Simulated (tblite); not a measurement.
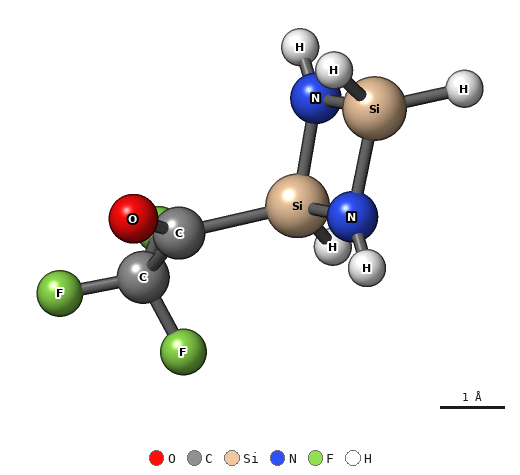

The structure as given in the input (ball-and-stick view, seen at a tilt).

**Frequency calculation, with input and output: C2H5F3N2OSi2**

The run: frequency calculation of C2H5F3N2OSi2. Method and program: GFN2-xTB harmonic vibrations, gas phase (tblite 0.8.0).

It belongs to a series of runs on one base structure; here: H on Si replaced by COCF3.

Input
```
{"job": {"kind": "ir", "xc": "GFN2-xTB", "basis": "xTB"}, "charge": 0, "multiplicity": 1}
O     -1.288457    -0.858672     1.434269
C     -1.315540    -0.428449     0.316739
Si     0.176931     0.078840    -0.778881
N      1.541669    -0.955336    -0.548539
Si     2.574481     0.240735     0.199033
N      1.163354     1.261624     0.003008
C     -2.661046    -0.205822    -0.399425
F     -2.727792    -0.979490    -1.498568
F     -3.749143    -0.455295     0.327513
F     -2.748150     1.067904    -0.825301
H     -0.259785     0.331824    -2.143564
H      1.693040    -1.920740    -0.769746
H      2.922859    -0.036668     1.584096
H      3.674914     0.645522    -0.665808
H      0.998249     2.222013     0.237609
```

The first line tells a small driver script what to run in tblite; the rest is the geometry in Å.

Run as:
```bash
OMP_NUM_THREADS=1 python <driver script> task.json out
```

The program's output
```
mode    cm-1     km/mol
  1     -18.3      0.02
  2      43.4      0.61
  3      54.3      2.76
  4     102.0      3.87
  5     117.1      9.32
  6     174.5     24.38
  7     180.4     26.51
  8     215.5      0.37
  9     244.2      0.71
 10     362.0    190.83
 11     394.2     21.74
 12     429.8      3.22
 13     433.9      7.42
 14     438.2      4.44
 15     476.0      8.76
 16     479.5     21.61
 17     508.3     24.03
 18     551.1     56.48
 19     554.1     50.87
 20     616.1     95.38
 21     676.5     37.64
 22     700.8    127.21
 23     742.7     13.55
 24     765.4    261.42
 25     826.4    174.65
 26     873.7    314.98
 27     889.8     33.78
 28     947.1      4.23
 29    1039.0    350.47
 30    1061.2      6.25
 31    1095.0    236.14
 32    1102.5    387.76
 33    1154.9    137.52
 34    1796.7    125.39
 35    2287.0    400.00
 36    2313.7    211.50
 37    2326.0    356.31
 38    3533.3      0.09
 39    3543.2      0.12
```

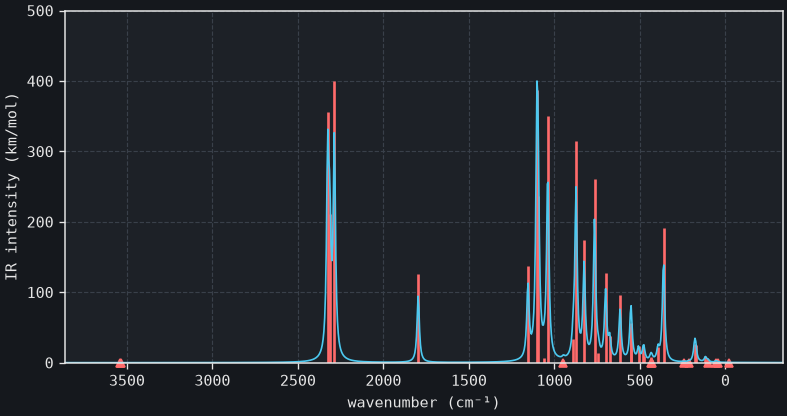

Harmonic infrared spectrum, unscaled: sticks (degenerate modes added up, dark ones marked on the axis) with a Lorentzian envelope of 16 cm⁻¹ full width, scaled to the tallest stick; imaginary modes are drawn at negative wavenumbers. 39 modes from 18i to 3543 cm⁻¹, 1 imaginary beyond 8i (18i cm⁻¹): not a clean minimum; so soft a mode can be a shallow saddle, an incomplete relaxation or noise of the force constants. The strongest line is at 2287 cm⁻¹ (400 km/mol).

Results in brief

```json
{"quantity": "outcome", "value": "converged"}
{"quantity": "total energy", "value": "−937.0538 eV"}
{"quantity": "zero-point energy", "value": "48.6760 kcal/mol"}
{"quantity": "hardware", "value": "1 CPU thread, shared host"}
{"quantity": "wall time", "value": "0.64 s"}
{"quantity": "peak memory", "value": "0.18 GiB"}
```

Hardware: one thread of Arm Neoverse V2. The machine was shared with other jobs.
